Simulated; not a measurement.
# Molecular dynamics, with input and output: InH$_{3}$ClO$_{2}$F (part 1 of 3)

InH$_{3}$ClO$_{2}$F, computed with RKS B3LYP-D4/def2-SVP.

It belongs to a series of runs on one base structure; here: dynamics from the highest image of the converged band. Figures and captions count atoms from 1; the log counts them from 0 in places.

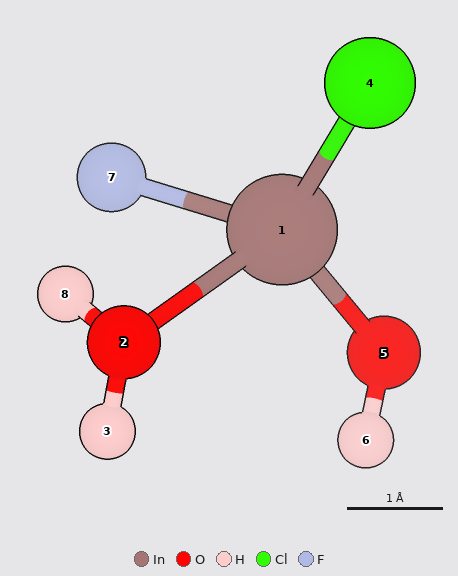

The starting structure (ball-and-stick view, seen at a tilt; atoms are numbered from 1 in the order of the input). Sticks mark near contacts. Bond lengths as drawn: Cl–In 2.34 Å, F–In 2.01 Å, H–O 0.97 to 0.99 Å and In–O 2.00 to 2.34 Å.

**Input file**
```yaml
crystal:
  periodic: [false, false, false]
  atoms:
    - { symbol: In, position_ang: [0.097563, 0.417933, -0.266472] }
    - { symbol: O, position_ang: [0.064879, -0.021048, 2.026983] }
    - { symbol: H, position_ang: [-0.744879, -0.279101, 2.491902] }
    - { symbol: Cl, position_ang: [2.150073, -0.322704, -1.113627] }
    - { symbol: O, position_ang: [-1.679405, -0.087379, -1.028799] }
    - { symbol: H, position_ang: [-2.217981, -0.596179, -0.406887] }
    - { symbol: F, position_ang: [0.218177, 2.158449, 0.734339] }
    - { symbol: H, position_ang: [0.133571, 0.961527, 2.11226] }
basis:
  gaussian: { orbitals: def2-SVP }
hamiltonian:
  xc: b3lyp
  dispersion: d4
md:
  timestep: 0.5
  n_steps: 200
  ensemble: nve
  temperature: 300.0
  initial_velocities: maxwell_boltzmann
  seed: 4126
```

Hardware: 2 threads of Intel Xeon (Granite Rapids), 32 GiB of memory available, shared host.

Command:
```bash
dft run input.yaml --threads 2 --pin off --max-ram 3072MiB --backend cpu --events-out ev --progress --plain --runs-dir out
```

**Log**
```
Engine: dft, x86_64-unknown-linux-gnu
Functional definition: B3LYP
  parameter a0 = 0.2
  parameter ax = 0.72
  parameter ac = 0.81
  exchange = (1 - a0 - ax)*slater_x + ax*b88_x + a0*exact_x
  correlation = (1 - ac)*vwn_rpa_c + ac*lyp_c
1117 factors; integrals over basis functions are off by at most 4.6e-4 eV
mean field evaluation 1: about -24540.8665 eV, gradient 7.9e1 eV
mean field evaluation 2: about -24500.1390 eV, gradient 1.6e2 eV
mean field evaluation 4: about -24551.7005 eV, gradient 1.0e1 eV
mean field evaluation 8: about -24551.8966 eV, gradient 3.0e-1 eV
mean field evaluation 16: about -24551.8968 eV, gradient 4.4e-5 eV
mean field -24551.89678685 eV, -902.2655650435 hartree, gradient 4.4e-5 eV, S^2 0.000000; 0 other end points of the search recorded, 0 dependent functions left out
the calculation of the forces begins
reference -24551.89705900 eV, -902.2655750448 hartree; 33, 33 occupied and 68, 68 virtual orbitals, 1117 factors
md step     0: t =     0.00 fs  T =   300.0 K  F+E_penalty+E_count = -24552.14348108 eV  E_kin = 0.232668 eV  conserved = -24551.91081308 eV  (28 SCF iters)
these checks for a lower state are left out or cut short: starts, cluster_reference, orbital_swaps, neighbouring_geometries, increment
1117 factors; integrals over basis functions are off by at most 4.6e-4 eV
mean field -24551.88515124 eV, -902.2651374426 hartree, gradient 1.0e-5 eV, S^2 0.000000; 0 other end points of the search recorded, 0 dependent functions left out
the calculation of the forces begins
reference -24551.88542406 eV, -902.2651474684 hartree; 33, 33 occupied and 68, 68 virtual orbitals, 1117 factors
md step     1: t =     0.50 fs  T =   285.6 K  F+E_penalty+E_count = -24552.13172770 eV  E_kin = 0.221471 eV  conserved = -24551.91025652 eV  (33 SCF iters)
[... from here on the SCF iterations and repeated set-up lines of each step are left out, up to the last step ...]
md step     2: t =     1.00 fs  T =   249.8 K  F+E_penalty+E_count = -24552.10306410 eV  E_kin = 0.193702 eV  conserved = -24551.90936256 eV  (34 SCF iters)
md step     3: t =     1.50 fs  T =   209.4 K  F+E_penalty+E_count = -24552.07089896 eV  E_kin = 0.162366 eV  conserved = -24551.90853264 eV  (33 SCF iters)
md step     4: t =     2.00 fs  T =   180.6 K  F+E_penalty+E_count = -24552.04809801 eV  E_kin = 0.140081 eV  conserved = -24551.90801735 eV  (33 SCF iters)
md step     5: t =     2.50 fs  T =   173.9 K  F+E_penalty+E_count = -24552.04278583 eV  E_kin = 0.134855 eV  conserved = -24551.90793090 eV  (25 SCF iters)
md step     6: t =     3.00 fs  T =   190.9 K  F+E_penalty+E_count = -24552.05633510 eV  E_kin = 0.148046 eV  conserved = -24551.90828890 eV  (26 SCF iters)
md step     7: t =     3.50 fs  T =   224.4 K  F+E_penalty+E_count = -24552.08308147 eV  E_kin = 0.174065 eV  conserved = -24551.90901639 eV  (34 SCF iters)
md step     8: t =     4.00 fs  T =   260.1 K  F+E_penalty+E_count = -24552.11165885 eV  E_kin = 0.201740 eV  conserved = -24551.90991846 eV  (33 SCF iters)
md step     9: t =     4.50 fs  T =   280.7 K  F+E_penalty+E_count = -24552.12833155 eV  E_kin = 0.217684 eV  conserved = -24551.91064770 eV  (33 SCF iters)
md step    10: t =     5.00 fs  T =   273.1 K  F+E_penalty+E_count = -24552.12259575 eV  E_kin = 0.211833 eV  conserved = -24551.91076304 eV  (33 SCF iters)
md step    11: t =     5.50 fs  T =   237.1 K  F+E_penalty+E_count = -24552.09383593 eV  E_kin = 0.183847 eV  conserved = -24551.90998884 eV  (33 SCF iters)
md step    12: t =     6.00 fs  T =   188.7 K  F+E_penalty+E_count = -24552.05493449 eV  E_kin = 0.146323 eV  conserved = -24551.90861130 eV  (33 SCF iters)
md step    13: t =     6.50 fs  T =   154.4 K  F+E_penalty+E_count = -24552.02728508 eV  E_kin = 0.119734 eV  conserved = -24551.90755116 eV  (33 SCF iters)
md step    14: t =     7.00 fs  T =   153.8 K  F+E_penalty+E_count = -24552.02692760 eV  E_kin = 0.119264 eV  conserved = -24551.90766378 eV  (26 SCF iters)
md step    15: t =     7.50 fs  T =   184.8 K  F+E_penalty+E_count = -24552.05217335 eV  E_kin = 0.143322 eV  conserved = -24551.90885183 eV  (34 SCF iters)
md step    16: t =     8.00 fs  T =   225.4 K  F+E_penalty+E_count = -24552.08500375 eV  E_kin = 0.174833 eV  conserved = -24551.91017089 eV  (33 SCF iters)
md step    17: t =     8.50 fs  T =   250.2 K  F+E_penalty+E_count = -24552.10479013 eV  E_kin = 0.194008 eV  conserved = -24551.91078214 eV  (28 SCF iters)
md step    18: t =     9.00 fs  T =   245.7 K  F+E_penalty+E_count = -24552.10107317 eV  E_kin = 0.190549 eV  conserved = -24551.91052436 eV  (34 SCF iters)
md step    19: t =     9.50 fs  T =   215.3 K  F+E_penalty+E_count = -24552.07670178 eV  E_kin = 0.166966 eV  conserved = -24551.90973544 eV  (33 SCF iters)
md step    20: t =    10.00 fs  T =   173.2 K  F+E_penalty+E_count = -24552.04320365 eV  E_kin = 0.134352 eV  conserved = -24551.90885127 eV  (34 SCF iters)
md step    21: t =    10.50 fs  T =   136.6 K  F+E_penalty+E_count = -24552.01411865 eV  E_kin = 0.105931 eV  conserved = -24551.90818743 eV  (34 SCF iters)
md step    22: t =    11.00 fs  T =   118.5 K  F+E_penalty+E_count = -24551.99984791 eV  E_kin = 0.091938 eV  conserved = -24551.90790984 eV  (26 SCF iters)
md step    23: t =    11.50 fs  T =   124.7 K  F+E_penalty+E_count = -24552.00478492 eV  E_kin = 0.096711 eV  conserved = -24551.90807410 eV  (25 SCF iters)
md step    24: t =    12.00 fs  T =   151.7 K  F+E_penalty+E_count = -24552.02632341 eV  E_kin = 0.117675 eV  conserved = -24551.90864819 eV  (34 SCF iters)
md step    25: t =    12.50 fs  T =   188.2 K  F+E_penalty+E_count = -24552.05543978 eV  E_kin = 0.145944 eV  conserved = -24551.90949612 eV  (33 SCF iters)
md step    26: t =    13.00 fs  T =   217.5 K  F+E_penalty+E_count = -24552.07906328 eV  E_kin = 0.168723 eV  conserved = -24551.91034037 eV  (34 SCF iters)
md step    27: t =    13.50 fs  T =   224.2 K  F+E_penalty+E_count = -24552.08467062 eV  E_kin = 0.173904 eV  conserved = -24551.91076630 eV  (33 SCF iters)
md step    28: t =    14.00 fs  T =   201.6 K  F+E_penalty+E_count = -24552.06673100 eV  E_kin = 0.156344 eV  conserved = -24551.91038721 eV  (33 SCF iters)
md step    29: t =    14.50 fs  T =   158.6 K  F+E_penalty+E_count = -24552.03222104 eV  E_kin = 0.123012 eV  conserved = -24551.90920883 eV  (34 SCF iters)
md step    30: t =    15.00 fs  T =   118.5 K  F+E_penalty+E_count = -24551.99982680 eV  E_kin = 0.091915 eV  conserved = -24551.90791162 eV  (33 SCF iters)
md step    31: t =    15.50 fs  T =   105.5 K  F+E_penalty+E_count = -24551.98934124 eV  E_kin = 0.081851 eV  conserved = -24551.90749009 eV  (26 SCF iters)
md step    32: t =    16.00 fs  T =   127.4 K  F+E_penalty+E_count = -24552.00710473 eV  E_kin = 0.098802 eV  conserved = -24551.90830292 eV  (26 SCF iters)
md step    33: t =    16.50 fs  T =   169.2 K  F+E_penalty+E_count = -24552.04087248 eV  E_kin = 0.131200 eV  conserved = -24551.90967251 eV  (33 SCF iters)
md step    34: t =    17.00 fs  T =   205.0 K  F+E_penalty+E_count = -24552.06956665 eV  E_kin = 0.158955 eV  conserved = -24551.91061213 eV  (33 SCF iters)
md step    35: t =    17.50 fs  T =   215.6 K  F+E_penalty+E_count = -24552.07792048 eV  E_kin = 0.167242 eV  conserved = -24551.91067844 eV  (28 SCF iters)
md step    36: t =    18.00 fs  T =   198.1 K  F+E_penalty+E_count = -24552.06372433 eV  E_kin = 0.153663 eV  conserved = -24551.91006145 eV  (33 SCF iters)
md step    37: t =    18.50 fs  T =   163.0 K  F+E_penalty+E_count = -24552.03561107 eV  E_kin = 0.126415 eV  conserved = -24551.90919574 eV  (33 SCF iters)
md step    38: t =    19.00 fs  T =   126.6 K  F+E_penalty+E_count = -24552.00662712 eV  E_kin = 0.098179 eV  conserved = -24551.90844799 eV  (34 SCF iters)
md step    39: t =    19.50 fs  T =   103.6 K  F+E_penalty+E_count = -24551.98839271 eV  E_kin = 0.080364 eV  conserved = -24551.90802854 eV  (26 SCF iters)
md step    40: t =    20.00 fs  T =   102.5 K  F+E_penalty+E_count = -24551.98752884 eV  E_kin = 0.079507 eV  conserved = -24551.90802230 eV  (25 SCF iters)
md step    41: t =    20.50 fs  T =   123.4 K  F+E_penalty+E_count = -24552.00412977 eV  E_kin = 0.095702 eV  conserved = -24551.90842776 eV  (26 SCF iters)
md step    42: t =    21.00 fs  T =   158.1 K  F+E_penalty+E_count = -24552.03178486 eV  E_kin = 0.122627 eV  conserved = -24551.90915785 eV  (33 SCF iters)
md step    43: t =    21.50 fs  T =   192.3 K  F+E_penalty+E_count = -24552.05912999 eV  E_kin = 0.149124 eV  conserved = -24551.91000619 eV  (33 SCF iters)
md step    44: t =    22.00 fs  T =   209.8 K  F+E_penalty+E_count = -24552.07334688 eV  E_kin = 0.162724 eV  conserved = -24551.91062247 eV  (33 SCF iters)
md step    45: t =    22.50 fs  T =   200.0 K  F+E_penalty+E_count = -24552.06574659 eV  E_kin = 0.155151 eV  conserved = -24551.91059582 eV  (33 SCF iters)
md step    46: t =    23.00 fs  T =   165.2 K  F+E_penalty+E_count = -24552.03788048 eV  E_kin = 0.128147 eV  conserved = -24551.90973374 eV  (33 SCF iters)
md step    47: t =    23.50 fs  T =   123.1 K  F+E_penalty+E_count = -24552.00385642 eV  E_kin = 0.095433 eV  conserved = -24551.90842299 eV  (33 SCF iters)
md step    48: t =    24.00 fs  T =    98.4 K  F+E_penalty+E_count = -24551.98392306 eV  E_kin = 0.076333 eV  conserved = -24551.90759042 eV  (25 SCF iters)
md step    49: t =    24.50 fs  T =   106.6 K  F+E_penalty+E_count = -24551.99064233 eV  E_kin = 0.082708 eV  conserved = -24551.90793464 eV  (27 SCF iters)
md step    50: t =    25.00 fs  T =   141.4 K  F+E_penalty+E_count = -24552.01884542 eV  E_kin = 0.109677 eV  conserved = -24551.90916860 eV  (33 SCF iters)
md step    51: t =    25.50 fs  T =   179.8 K  F+E_penalty+E_count = -24552.04976455 eV  E_kin = 0.139440 eV  conserved = -24551.91032483 eV  (33 SCF iters)
md step    52: t =    26.00 fs  T =   199.1 K  F+E_penalty+E_count = -24552.06514627 eV  E_kin = 0.154442 eV  conserved = -24551.91070471 eV  (33 SCF iters)
md step    53: t =    26.50 fs  T =   190.5 K  F+E_penalty+E_count = -24552.05803757 eV  E_kin = 0.147743 eV  conserved = -24551.91029496 eV  (33 SCF iters)
md step    54: t =    27.00 fs  T =   160.2 K  F+E_penalty+E_count = -24552.03369697 eV  E_kin = 0.124208 eV  conserved = -24551.90948915 eV  (29 SCF iters)
md step    55: t =    27.50 fs  T =   122.9 K  F+E_penalty+E_count = -24552.00401775 eV  E_kin = 0.095320 eV  conserved = -24551.90869765 eV  (33 SCF iters)
md step    56: t =    28.00 fs  T =    94.1 K  F+E_penalty+E_count = -24551.98116976 eV  E_kin = 0.072993 eV  conserved = -24551.90817634 eV  (34 SCF iters)
md step    57: t =    28.50 fs  T =    84.2 K  F+E_penalty+E_count = -24551.97334165 eV  E_kin = 0.065307 eV  conserved = -24551.90803472 eV  (26 SCF iters)
md step    58: t =    29.00 fs  T =    96.0 K  F+E_penalty+E_count = -24551.98277869 eV  E_kin = 0.074491 eV  conserved = -24551.90828784 eV  (27 SCF iters)
md step    59: t =    29.50 fs  T =   124.5 K  F+E_penalty+E_count = -24552.00546513 eV  E_kin = 0.096586 eV  conserved = -24551.90887950 eV  (34 SCF iters)
md step    60: t =    30.00 fs  T =   157.9 K  F+E_penalty+E_count = -24552.03212282 eV  E_kin = 0.122461 eV  conserved = -24551.90966182 eV  (33 SCF iters)
md step    61: t =    30.50 fs  T =   181.0 K  F+E_penalty+E_count = -24552.05077279 eV  E_kin = 0.140412 eV  conserved = -24551.91036093 eV  (33 SCF iters)
md step    62: t =    31.00 fs  T =   181.3 K  F+E_penalty+E_count = -24552.05121735 eV  E_kin = 0.140617 eV  conserved = -24551.91060003 eV  (33 SCF iters)
md step    63: t =    31.50 fs  T =   155.7 K  F+E_penalty+E_count = -24552.03081533 eV  E_kin = 0.120735 eV  conserved = -24551.91008062 eV  (34 SCF iters)
md step    64: t =    32.00 fs  T =   115.6 K  F+E_penalty+E_count = -24551.99859665 eV  E_kin = 0.089676 eV  conserved = -24551.90892031 eV  (34 SCF iters)
md step    65: t =    32.50 fs  T =    83.8 K  F+E_penalty+E_count = -24551.97282258 eV  E_kin = 0.064984 eV  conserved = -24551.90783852 eV  (33 SCF iters)
md step    66: t =    33.00 fs  T =    80.2 K  F+E_penalty+E_count = -24551.96993666 eV  E_kin = 0.062233 eV  conserved = -24551.90770385 eV  (26 SCF iters)
md step    67: t =    33.50 fs  T =   107.4 K  F+E_penalty+E_count = -24551.99193179 eV  E_kin = 0.083270 eV  conserved = -24551.90866138 eV  (33 SCF iters)
md step    68: t =    34.00 fs  T =   147.5 K  F+E_penalty+E_count = -24552.02433699 eV  E_kin = 0.114400 eV  conserved = -24551.90993725 eV  (34 SCF iters)
md step    69: t =    34.50 fs  T =   176.4 K  F+E_penalty+E_count = -24552.04741307 eV  E_kin = 0.136774 eV  conserved = -24551.91063894 eV  (33 SCF iters)
md step    70: t =    35.00 fs  T =   179.2 K  F+E_penalty+E_count = -24552.04948898 eV  E_kin = 0.139004 eV  conserved = -24551.91048490 eV  (33 SCF iters)
md step    71: t =    35.50 fs  T =   157.3 K  F+E_penalty+E_count = -24552.03179874 eV  E_kin = 0.122031 eV  conserved = -24551.90976775 eV  (33 SCF iters)
md step    72: t =    36.00 fs  T =   123.4 K  F+E_penalty+E_count = -24552.00462619 eV  E_kin = 0.095687 eV  conserved = -24551.90893958 eV  (33 SCF iters)
md step    73: t =    36.50 fs  T =    93.1 K  F+E_penalty+E_count = -24551.98051956 eV  E_kin = 0.072192 eV  conserved = -24551.90832767 eV  (30 SCF iters)
md step    74: t =    37.00 fs  T =    78.6 K  F+E_penalty+E_count = -24551.96902363 eV  E_kin = 0.060945 eV  conserved = -24551.90807839 eV  (27 SCF iters)
md step    75: t =    37.50 fs  T =    85.0 K  F+E_penalty+E_count = -24551.97410664 eV  E_kin = 0.065894 eV  conserved = -24551.90821257 eV  (26 SCF iters)
md step    76: t =    38.00 fs  T =   109.6 K  F+E_penalty+E_count = -24551.99366404 eV  E_kin = 0.084985 eV  conserved = -24551.90867922 eV  (33 SCF iters)
md step    77: t =    38.50 fs  T =   143.1 K  F+E_penalty+E_count = -24552.02034560 eV  E_kin = 0.110981 eV  conserved = -24551.90936415 eV  (34 SCF iters)
md step    78: t =    39.00 fs  T =   172.1 K  F+E_penalty+E_count = -24552.04353408 eV  E_kin = 0.133469 eV  conserved = -24551.91006491 eV  (34 SCF iters)
md step    79: t =    39.50 fs  T =   183.4 K  F+E_penalty+E_count = -24552.05274627 eV  E_kin = 0.142267 eV  conserved = -24551.91047889 eV  (33 SCF iters)
md step    80: t =    40.00 fs  T =   170.4 K  F+E_penalty+E_count = -24552.04241319 eV  E_kin = 0.132122 eV  conserved = -24551.91029118 eV  (34 SCF iters)
md step    81: t =    40.50 fs  T =   138.1 K  F+E_penalty+E_count = -24552.01648281 eV  E_kin = 0.107067 eV  conserved = -24551.90941609 eV  (33 SCF iters)
md step    82: t =    41.00 fs  T =   104.3 K  F+E_penalty+E_count = -24551.98914455 eV  E_kin = 0.080869 eV  conserved = -24551.90827514 eV  (34 SCF iters)
md step    83: t =    41.50 fs  T =    90.6 K  F+E_penalty+E_count = -24551.97798383 eV  E_kin = 0.070289 eV  conserved = -24551.90769470 eV  (26 SCF iters)
md step    84: t =    42.00 fs  T =   107.7 K  F+E_penalty+E_count = -24551.99169538 eV  E_kin = 0.083491 eV  conserved = -24551.90820388 eV  (26 SCF iters)
md step    85: t =    42.50 fs  T =   145.9 K  F+E_penalty+E_count = -24552.02255340 eV  E_kin = 0.113128 eV  conserved = -24551.90942496 eV  (33 SCF iters)
md step    86: t =    43.00 fs  T =   182.4 K  F+E_penalty+E_count = -24552.05192964 eV  E_kin = 0.141495 eV  conserved = -24551.91043459 eV  (33 SCF iters)
md step    87: t =    43.50 fs  T =   197.5 K  F+E_penalty+E_count = -24552.06382057 eV  E_kin = 0.153183 eV  conserved = -24551.91063734 eV  (33 SCF iters)
md step    88: t =    44.00 fs  T =   185.6 K  F+E_penalty+E_count = -24552.05408180 eV  E_kin = 0.143980 eV  conserved = -24551.91010175 eV  (33 SCF iters)
```
